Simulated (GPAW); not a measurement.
# Near-edge structure at the Ni K edge of Ni2H (P-3m1), part 2 of 3

What does one-electron theory with a core hole give for the Ni K edge of Ni2H (P-3m1)?

GPAW 26.7.0; X-ray absorption from dipole matrix elements to empty bands, plane-wave PAW LDA.

So far. Step 2 (The field without a hole): The mesh shows no gap, so the system is treated as a metal and the core electron is put at the Fermi level (neutral cell). Step 3 (Spectrum without a core hole, Ni atom 1): Main maxima below 30 eV (height): 2.2 eV (0.54), 9.1 eV (1.17), 13.1 eV (1.50), 17.1 eV (1.55) and 19.9 eV (1.55). A K edge sees empty p states, which here mix into the lowest empty bands, so that weight starts at the zero.

### Step 5. Spectrum with XCH, Ni atom 1

The holes are 6.3 Å apart. In GPAW the data set carries the hole's charge, so charge=0 means a charged cell and charge=-1 a neutral one. The excited electron is kept in the cell, where it fills the lowest empty states and screens the hole. After the field has converged, empty bands are computed with the density fixed and the dipole matrix elements are summed.

Contents of xas.py:

```python
import numpy as np
from ase import Atoms
from ase.parallel import parprint, paropen
from gpaw import GPAW, PW, FermiDirac, Mixer, MixerDif, setup_paths
from gpaw.test import gen
setup_paths.insert(0, '.')
gen('Ni', name='fch1s', xcname='LDA', corehole=(1, 0, 1), write_xml=True)
from gpaw.mpi import world
world.barrier()

atoms = Atoms('Ni16H8',
    cell=[[-3.9645, 2.28890514, 4.308],
     [3.9645, -2.28890514, 4.308],
     [2.643, 4.57781028, -4.308]],
    scaled_positions=[[0.42516667, 0.59183333, 0.25],
     [0.92516667, 0.09183333, 0.25],
     [0.30016667, 0.96683333, 0.5],
     [0.80016667, 0.46683333, 0.5],
     [0.67516667, 0.84183333, 0.75],
     [0.17516667, 0.34183333, 0.75],
     [0.05016667, 0.71683333, 0],
     [0.55016667, 0.21683333, 0],
     [0.32483333, 0.15816667, 0.25],
     [0.82483333, 0.65816667, 0.25],
     [0.19983333, 0.53316667, 0.5],
     [0.69983333, 0.03316667, 0.5],
     [0.57483333, 0.40816667, 0.75],
     [0.07483333, 0.90816667, 0.75],
     [0.94983333, 0.28316667, 0],
     [0.44983333, 0.78316667, 0],
     [0, 0, 0],
     [0.5, 0.5, 0],
     [0.875, 0.375, 0.25],
     [0.375, 0.875, 0.25],
     [0.25, 0.25, 0.5],
     [0.75, 0.75, 0.5],
     [0.625, 0.125, 0.75],
     [0.125, 0.625, 0.75]],
    magmoms=[2.0, 2.0, 2.0, 2.0, 2.0, 2.0, 2.0, 2.0, 2.0, 2.0, 2.0, 2.0, 2.0, 2.0, 2.0, 2.0, 0.0, 0.0, 0.0, 0.0, 0.0, 0.0, 0.0, 0.0],
    pbc=True)
atoms.calc = calc = GPAW(legacy_gpaw=True, mode=PW(430), xc='LDA', setups={0: 'fch1s'},
    kpts={'size': (3, 3, 3), 'gamma': True}, occupations=FermiDirac(0.1),
    charge=-1, mixer=MixerDif(0.05, 8, 50), maxiter=150,
    convergence={'density': 0.0001}, txt='scf.txt')
energy = atoms.get_potential_energy() + calc.get_reference_energy()
ef = calc.get_fermi_level()
out = dict(energy=energy, fermi=ef, forces=atoms.get_forces().tolist(), magmoms=atoms.get_magnetic_moments().tolist())
parprint(f'all-electron energy {energy:.4f} eV, Fermi level {ef:.4f} eV')
ev = np.array([[calc.get_eigenvalues(k, s) for k in range(len(calc.get_ibz_k_points()))] for s in range(calc.get_number_of_spins())])
out['homo'], out['lumo'], out['counts'] = ev[ev < ef].max(), ev[ev > ef].min(), sorted(set((ev < ef).sum((0, 2)).tolist()))
out['filled'] = (ev[:, 0] < ef).sum(1).tolist()

from ase.units import Ha
from gpaw.xas import dipole_matrix_elements
nb = int(calc.get_number_of_electrons() / 2) + 207
top, nb = nb, nb + 8 + nb // 12
nscf = calc.fixed_density(kpts={'size': (3, 3, 3), 'gamma': True}, nbands=nb,
    convergence={'bands': top, 'eigenstates': 1e-5}, maxiter=60, txt='nscf.txt')
cell = atoms.cell.array
ops = [cell.T @ U.T @ np.linalg.inv(cell.T) for U in nscf.wfs.kd.symmetry.op_scc]
E = np.arange(-6, 34, 0.1)
fwhm = np.interp(E, [4, 25], [1.44, 3.5])
Y, X, zero, highest = 0, 0, 1e9, 1e9
for spin in range(nscf.get_number_of_spins()):
    wfs = nscf.wfs
    A = dipole_matrix_elements(wfs.setups[0])
    eps = np.zeros((wfs.kd.nibzkpts, nb))
    d = np.zeros((3, A.shape[1], wfs.kd.nibzkpts, nb), complex)
    for kpt in wfs.kpt_u:
        if kpt.s == spin and 0 in kpt.P_ani:
            eps[kpt.k] = kpt.eps_n * Ha
            d[:, :, kpt.k] = (kpt.weight * wfs.nspins / 2) ** 0.5 * np.inner(A, kpt.P_ani[0])
    world.sum(eps)
    world.sum(d)
    T = np.einsum('amkn,bmkn->abkn', d, d.conj()).real
    T = sum(np.einsum('ai,ijkn,bj->abkn', R, T, R) for R in ops) / len(ops)
    empty = eps > ef
    zero, highest = min(zero, eps[empty].min()), min(highest, eps[:, top - 1].min())
    lines = [(eps, T, empty)] if spin == 0 else lines + [(eps, T, empty)]
for eps, T, empty in lines:
    f = np.einsum('aakn->akn', T).reshape(3, -1)
    x = eps.ravel() - zero
    w = np.interp(x, E, fwhm) / 2.35482
    g = np.exp(-0.5 * ((E[:, None] - x) / w) ** 2) / (w * (2 * np.pi) ** 0.5)
    Y = Y + (f * empty.ravel()) @ g.T
    X = X + (f * ~empty.ravel()) @ g.T
out.update(E=E.round(2).tolist(), xas=Y.tolist(), xes=X.tolist(), zero=zero, valid=highest - zero, nk=len(eps), nb=nb)
for i in range(0, len(E), 10):
    parprint(f'{E[i]:7.2f}', *(f'{v:10.3e}' for v in Y[:, i]))
import json
with paropen('out.json', 'w') as f:
    json.dump(out, f)
```

Run with:

```bash
$ OMP_NUM_THREADS=1 mpirun -n 4 gpaw python xas.py
```

Numbers of over 12 decimals in the logs are rounded to 6 here.

Log:

```text
Input parameters:
  charge: -1
  convergence: {density: 0.0001}
  kpts: {gamma: True,
         size: (3, 3, 3)}
  maxiter: 150
  mixer: {backend: pulay,
          beta: 0.05,
          method: difference,
          nmaxold: 8,
          weight: 50}
  mode: {ecut: 430.0,
         name: pw}
  occupations: {fixmagmom: False,
                name: fermi-dirac,
                width: 0.1}
  setups: {0: fch1s}

Initialize ...

[... PAW data sets ...]

Reference energy: -652550.177937  # eV

Spin-polarized calculation.
Initial magnetic moment: 32.000000

[... convergence settings ...]
Symmetries present (total): 1
  [... symmetry matrices ...]

27 k-points: 3 x 3 x 3 Monkhorst-Pack grid
14 k-points in the irreducible part of the Brillouin zone
       k-points in crystal coordinates                weights
   0:     0.00000000    0.00000000    0.00000000          1/27
   1:     0.00000000    0.00000000    0.33333333          2/27
   2:     0.00000000    0.33333333   -0.33333333          2/27
   3:     0.00000000    0.33333333    0.00000000          2/27
   4:     0.00000000    0.33333333    0.33333333          2/27
   5:     0.33333333   -0.33333333   -0.33333333          2/27
   6:     0.33333333   -0.33333333    0.00000000          2/27
   7:     0.33333333   -0.33333333    0.33333333          2/27
   8:     0.33333333    0.00000000   -0.33333333          2/27
   9:     0.33333333    0.00000000    0.00000000          2/27
          ...
  13:     0.33333333    0.33333333    0.33333333          2/27

Wave functions: Plane wave expansion
  Cutoff energy: 430.000 eV
  Number of coefficients (min, max): 4200, 4228
  Pulay-stress correction: 0.000000 eV/Ang^3 (de/decut=0.000000)
  Using FFTW library
  Wavefunction extrapolation:
    Improved wavefunction reuse through dual PAW basis

Occupation numbers: Fermi-Dirac:
  width: 0.1000  # eV

Eigensolver
   Davidson(niter=2)

Densities:
  Coarse grid: 32*32*35 grid
  Fine grid: 64*64*70 grid
  Total Charge: 0.000000

Density mixing:
  Method: difference
  Backend: pulay
  Linear mixing parameter: 0.05
  old densities: 8
  Width of damping distribution: 1.1
  Damping of long wavelength oscillations: 50

[... Hamiltonian set-up ...]
Number of atoms: 24
Number of atomic orbitals: 200
Number of bands in calculation: 183
Number of valence electrons: 265
Bands to converge: occupied

... initialized

Initializing position-dependent things.

Density initialized from atomic densities
Creating initial wave functions:
  183 bands from LCAO basis set

         Ni  H Ni  H
          Ni    NNi    Ni
              H      H
            Ni    Ni    Ni
             Ni  H  Ni
               Ni     Ni    Ni
                   H     H
              H        Ni

Atomic positions and initial magnetic moments

Positions:
   0 Ni     1.321500    0.762968    3.304236    ( 0.0000,  0.0000,  2.0000)
   1 Ni    -2.643000    3.051874    3.304236    ( 0.0000,  0.0000,  2.0000)
   2 Ni     3.964500    0.762968    3.304236    ( 0.0000,  0.0000,  2.0000)
   3 Ni    -0.000000    3.051874    3.304236    ( 0.0000,  0.0000,  2.0000)
   4 Ni     2.643000    3.051874    3.304236    ( 0.0000,  0.0000,  2.0000)
   5 Ni     2.643000    3.051874   -1.003764    ( 0.0000,  0.0000,  2.0000)
   6 Ni     2.643000   -1.525937    3.304236    ( 0.0000,  0.0000,  2.0000)
[...]
21 H      1.321500    2.288905    4.308000    ( 0.0000,  0.0000,  0.0000)
  22 H     -0.000000    4.577810    0.000000    ( 0.0000,  0.0000,  0.0000)
  23 H      3.964500    2.288905    0.000000    ( 0.0000,  0.0000,  0.0000)

Unit cell:
           periodic     x           y           z      points  spacing
  1. axis:    yes   -3.964500    2.288905    4.308000    32     0.1686
  2. axis:    yes    3.964500   -2.288905    4.308000    32     0.1686
  3. axis:    yes    2.643000    4.577810   -4.308000    35     0.1510

[...]
Local magnetic moments:
   0 Ni ( 0.000000,  0.000000, -0.009786)
   1 Ni ( 0.000000,  0.000000,  0.127271)
   2 Ni ( 0.000000,  0.000000,  0.113244)
   3 Ni ( 0.000000,  0.000000,  0.114482)
   4 Ni ( 0.000000,  0.000000,  0.111754)
   5 Ni ( 0.000000,  0.000000,  0.111756)
   6 Ni ( 0.000000,  0.000000,  0.113244)
[...]
13 Ni ( 0.000000,  0.000000,  0.120656)
  14 Ni ( 0.000000,  0.000000,  0.117635)
  15 Ni ( 0.000000,  0.000000,  0.104945)
  16 H  ( 0.000000,  0.000000, -0.000526)
  17 H  ( 0.000000,  0.000000, -0.000276)
  18 H  ( 0.000000,  0.000000, -0.000503)
  19 H  ( 0.000000,  0.000000, -0.000231)
  20 H  ( 0.000000,  0.000000, -0.000526)
  21 H  ( 0.000000,  0.000000, -0.000276)
  22 H  ( 0.000000,  0.000000, -0.000441)
  23 H  ( 0.000000,  0.000000, -0.000441)

Energy contributions relative to reference atoms: (reference = -652550.177937)

Kinetic:       +139.536256
Potential:     -113.286112
External:        +0.000000
XC:            -231.902442
Entropy (-ST):   -0.962525
Local:           +0.959936
SIC:             +0.000000
--------------------------
Free energy:   -205.654887
Extrapolated:  -205.173625

Spin contamination: 1.096727 electrons
Showing only first 2 kpts
                      Up                     Down
 Kpt  Band  Eigenvalues  Occupancy  Eigenvalues  Occupancy
  0   130      6.60749    0.85249      6.72525    0.64030
  0   131      6.64515    0.79862      6.75915    0.55914
  0   132      6.65938    0.77477      6.77912    0.50949
  0   133      6.67399    0.74824      6.78995    0.48243

  1   130      6.49952    0.94448      6.62292    0.83202
  1   131      6.51969    0.93291      6.64281    0.80236
  1   132      6.55008    0.91120      6.66936    0.75686
  1   133      6.59442    0.86818      6.70915    0.67649

Fermi level: 6.78292

No gap
No difference between direct/indirect transitions

Forces in eV/Ang:
  0 Ni    0.00551   -0.00319   -1.51137
  1 Ni    0.00046   -0.00026   -1.03237
  2 Ni    0.08849   -0.02325   -0.99819
  3 Ni   -0.01490    0.07657   -1.00262
  4 Ni    0.01592    0.06803   -0.99478
  5 Ni   -0.05096   -0.04781   -0.99479
  6 Ni    0.06437   -0.06502   -0.99819
[...]
21 H     0.00557    0.24053    0.16961
 22 H    -0.01650   -0.01407   -0.00593
 23 H     0.00394    0.02132   -0.00594
Scalar-relativistic atomic LDA calculation for Ni (Nickel, Z=28)
Core hole in 1s state (1s occupation: 1.0)
600 radial gridpoints.
|------------------------------------------------|
|------------------------------------------------|
[... the atom generator's iteration count ...]

Energy contributions:
-------------------------
Kinetic:    +1223.879998
XC:           -53.069850
Potential:  -2381.487479
-------------------------
Total:      -1210.677332

state      eigenvalue         ekin         rmax
-----------------------------------------------
1s^1.0 :  -313.251645   396.006150        0.035
2s^2.0 :   -38.906168    76.597504        0.200
2p^6.0 :   -34.441347    76.049442        0.159
3s^2.0 :    -4.869961    17.150216        0.620
3p^6.0 :    -3.433483    15.489639        0.618
3d^8.0 :    -0.952222    10.900287        0.583
4s^2.0 :    -0.570148     1.970813        1.987
4p^0.0 :    -0.336120     1.272665        2.418
-----------------------------------------------
(units: Bohr and Hartree)

Generating PAW setup
Kinetic energy of the core from tauc = 1048.795935
Cutoffs:
rc(s)=2.200
rc(p)=2.280
rc(d)=2.150
rc(vbar)=2.220
rc(comp)=2.180
rc(nct)=2.280

Kinetic energy of the core states: 1039.798244
Charge: 1.0
Core electrons: 11.0
Valence electrons: 16.0
Pseudo-core charge: 0.029719
Shape function alpha=2.104
Pseudo-electron charge 3.652668
state    eigenvalue         norm
--------------------------------
4s(2) :    -0.570148     1.118509
*s    :     0.429852
3p(6) :    -3.433483     0.035119
4p(0) :    -0.336120     1.018635
3d(8) :    -0.952222     0.146902
*d    :     0.047778
--------------------------------

Diagonalizing with gridspacing h=0.050

state   all-electron     PAW
-------------------------------
4s:      -0.570148    -0.570533
3p:      -3.433483    -3.434132
3d:      -0.952222    -0.952912
*f:                   -0.019534
-------------------------------
all-electron energy -652755.3516 eV, Fermi level 6.7829 eV
  -6.00  8.310e-30  8.001e-30  7.672e-30
  -5.00  2.388e-23  2.271e-23  2.240e-23
  -4.00  4.864e-18  4.596e-18  4.654e-18
  -3.00  7.098e-14  6.731e-14  6.962e-14
  -2.00  7.633e-11  7.394e-11  7.706e-11
  -1.00  6.656e-09  6.718e-09  6.897e-09
  -0.00  6.438e-08  6.536e-08  6.785e-08
[...]
31.00  2.512e-07  2.603e-07  3.415e-07
  32.00  2.546e-07  2.651e-07  3.477e-07
  33.00  2.750e-07  2.780e-07  3.295e-07
[key lines of the parts left out:]
Converged after 32 iterations.
Dipole moment: (-0.010094, -0.064975, 0.041758) |e|*Ang
```

Elapsed: 15 min, on 4 MPI ranks of Arm Neoverse V2, shared host; peak memory 1.2 GiB; 60 min of CPU time.

The Ni K spectrum, Ni atom 1, excited-electron core hole (neutral cell) (energy from the lowest empty level; intensity scaled to a mean of 1 over the first 20 eV; polarised curves are means over the symmetry-equivalent atoms):

```csv
E (eV),isotropic,ε ⊥ c,ε ∥ c
-2.0,0.00,0.00,0.00
-0.5,0.08,0.08,0.08
1.0,0.40,0.38,0.44
2.5,0.53,0.57,0.46
4.0,0.36,0.36,0.37
5.5,0.62,0.64,0.59
7.0,0.77,0.72,0.87
8.5,0.94,0.89,1.04
10.0,1.08,1.11,1.03
11.5,1.24,1.30,1.14
13.0,1.39,1.47,1.23
14.5,1.42,1.44,1.37
16.0,1.48,1.35,1.74
17.5,1.47,1.40,1.59
19.0,1.39,1.41,1.34
20.5,1.32,1.35,1.26
22.0,1.12,1.19,0.98
23.5,0.93,0.98,0.83
25.0,0.81,0.84,0.77
26.5,0.79,0.79,0.79
28.0,0.81,0.80,0.85
29.5,0.81,0.77,0.90
31.0,0.82,0.74,0.98
```

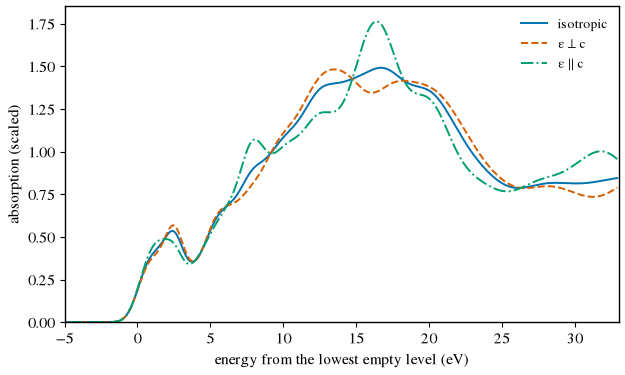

The Ni K edge, Ni atom 1, excited-electron core hole (neutral cell): main maxima at 2.4 and 16.7 eV.

Main maxima below 30 eV (height): 2.4 eV (0.53) and 16.7 eV (1.49). 

The total-energy difference is 8311.25 eV.

### Step 6. Reference energy of the supercell

The cell and mesh change for the next run, so it gets a reference energy of its own.

Contents of scf.py:

```python
import numpy as np
from ase import Atoms
from ase.parallel import parprint, paropen
from gpaw import GPAW, PW, FermiDirac, Mixer, MixerDif, setup_paths
from gpaw.test import gen
setup_paths.insert(0, '.')
gen('Ni', name='nch1s', xcname='LDA', corehole=(1, 0, 0), write_xml=True)
from gpaw.mpi import world
world.barrier()

atoms = Atoms('Ni4H2',
    cell=[[1.3215, -2.28890514, 0],
     [-1.3215, -2.28890514, 0],
     [0, 0, -8.616]],
    scaled_positions=[[0.33333333, 0.33333333, 0.6165],
     [0.33333333, 0.33333333, 0.1165],
     [0.66666667, 0.66666667, 0.8835],
     [0.66666667, 0.66666667, 0.3835],
     [0, 0, 0],
     [0, 0, 0.5]],
    magmoms=[2.0, 2.0, 2.0, 2.0, 0.0, 0.0],
    pbc=True)
atoms.calc = calc = GPAW(legacy_gpaw=True, mode=PW(430), xc='LDA', setups={0: 'nch1s'},
    kpts={'size': (7, 7, 2), 'gamma': True}, occupations=FermiDirac(0.1),
    charge=0, mixer=MixerDif(0.05, 8, 50), maxiter=150,
    convergence={'density': 0.0001}, txt='scf.txt')
energy = atoms.get_potential_energy() + calc.get_reference_energy()
ef = calc.get_fermi_level()
out = dict(energy=energy, fermi=ef, forces=atoms.get_forces().tolist(), magmoms=atoms.get_magnetic_moments().tolist())
parprint(f'all-electron energy {energy:.4f} eV, Fermi level {ef:.4f} eV')
ev = np.array([[calc.get_eigenvalues(k, s) for k in range(len(calc.get_ibz_k_points()))] for s in range(calc.get_number_of_spins())])
out['homo'], out['lumo'], out['counts'] = ev[ev < ef].max(), ev[ev > ef].min(), sorted(set((ev < ef).sum((0, 2)).tolist()))
out['filled'] = (ev[:, 0] < ef).sum(1).tolist()
import json
with paropen('out.json', 'w') as f:
    json.dump(out, f)
```

Run with:

```bash
$ OMP_NUM_THREADS=1 mpirun -n 4 gpaw python scf.py
```

Log:

```text
Input parameters:
  convergence: {density: 0.0001}
  kpts: {gamma: True,
         size: (7, 7, 2)}
  maxiter: 150
  mixer: {backend: pulay,
          beta: 0.05,
          method: difference,
          nmaxold: 8,
          weight: 50}
  mode: {ecut: 430.0,
         name: pw}
  occupations: {fixmagmom: False,
                name: fermi-dirac,
                width: 0.1}
  setups: {0: nch1s}

Initialize ...

[...]
*s    :     0.784720
3p(6) :    -2.618967     0.052480
4p(0) :    -0.049170     1.003908
3d(8) :    -0.335915     0.225674
*d    :     0.664085
--------------------------------

Diagonalizing with gridspacing h=0.050

state   all-electron     PAW
-------------------------------
4s:      -0.215280    -0.215531
3p:      -2.618967    -2.619713
3d:      -0.335915    -0.336667
*f:                    0.071842
-------------------------------
all-electron energy -165266.6449 eV, Fermi level 6.8027 eV
[key lines of the parts left out:]
Converged after 16 iterations.
Dipole moment: (0.000000, -0.000005, 0.000345) |e|*Ang
Free energy:    -40.138335
Fermi level: 6.80268
```

It took 22 s on 4 MPI ranks; peak memory 0.26 GiB; 87 s of CPU time.

(Part 2 of 3 ends here.)

[Banner, clock and machine lines of the logs are left out without a mark of their own.]

[Logs are printed without paths, hosts, clocks, repeated set-up lines and the standing remarks that a program may print on its own settings, such as how far it seeks lower states.]

[Hosts, paths, dates, database ids (printed as entryN), source tags and the programs' standing remarks are cut or masked in the printed files.]

[Lists of maxima count a maximum above −3 eV only where it reaches 4 % of the highest in the window and stands out from its surroundings by 2 % of it (1.5 % where it reaches 55 %); shoulders and weaker maxima are passed over, and of the rest the first, up to two pre-edge ones and the few strongest are named.]
